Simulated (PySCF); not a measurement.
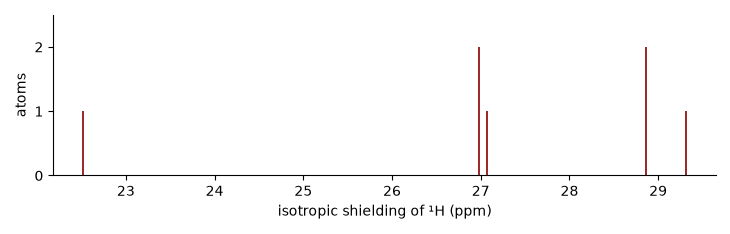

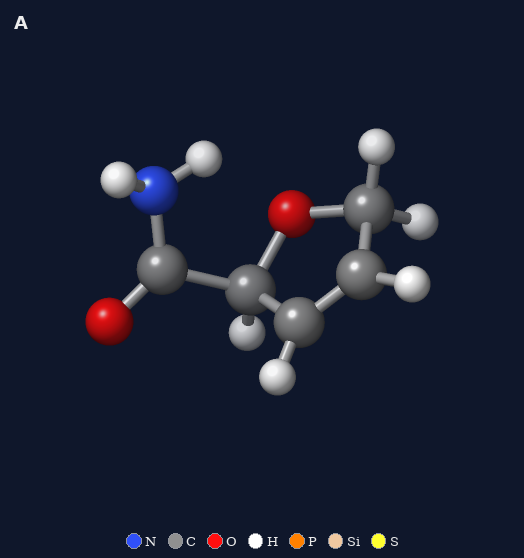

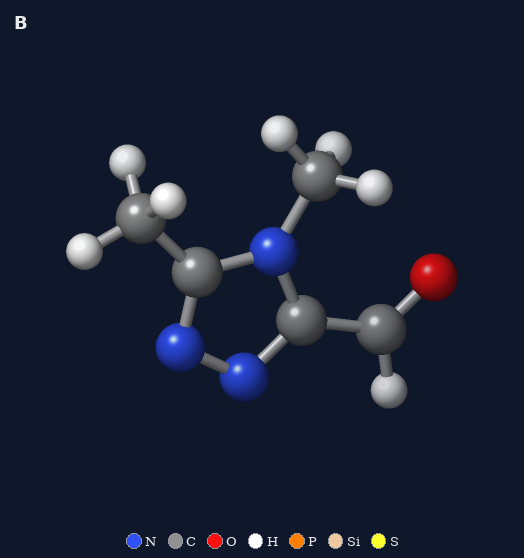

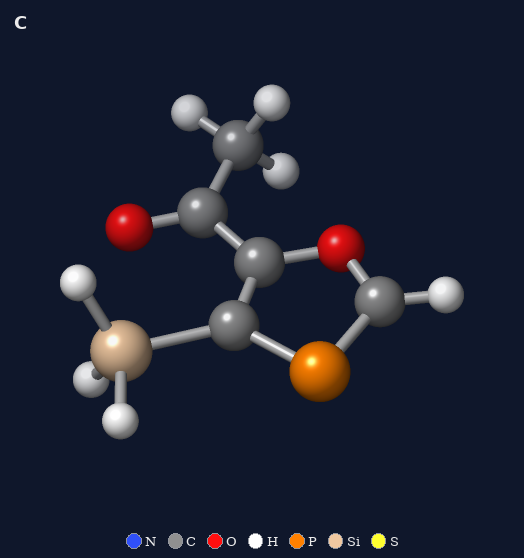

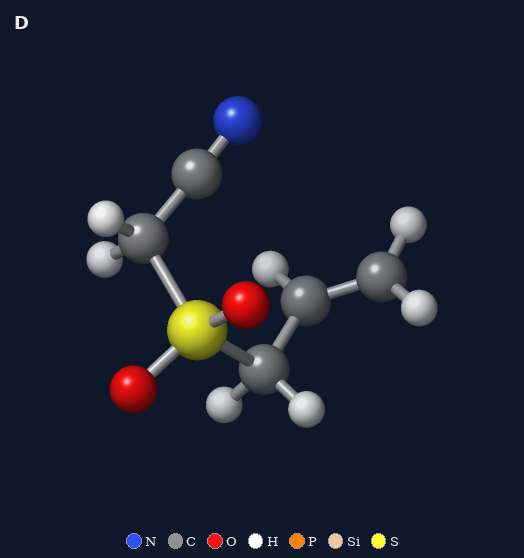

The sticks are computed shieldings of one of the molecules, for one fixed geometry (GFN2-xTB) with near-equal lines merged to their mean. Low shielding means a high chemical shift. Method: GIAO PBE0/pcSseg-1 NMR shielding, non-relativistic, gas phase (PySCF 2.14.0).

> Which molecule gives this pattern?

C, `CC(=O)c1ocpc1[SiH3]`. Its 7 H atoms give lines at 22.52, 26.98 (2 atoms), 27.07, 28.87 (2 atoms), 29.31 ppm.

The geometry is semi-empirical. Around P, Si such bond lengths and angles can be off by a tenth of an ångström or more and by several degrees, and values that hang on the shape move with them.

Time and hardware: 4 timed runs behind this (PBE0/pcSseg-1 NMR shielding; inputs of 15 to 16 atoms) took 17 to 39 s of wall time each, on one thread of Arm Neoverse V2. The hosts were shared, so the times are rough.
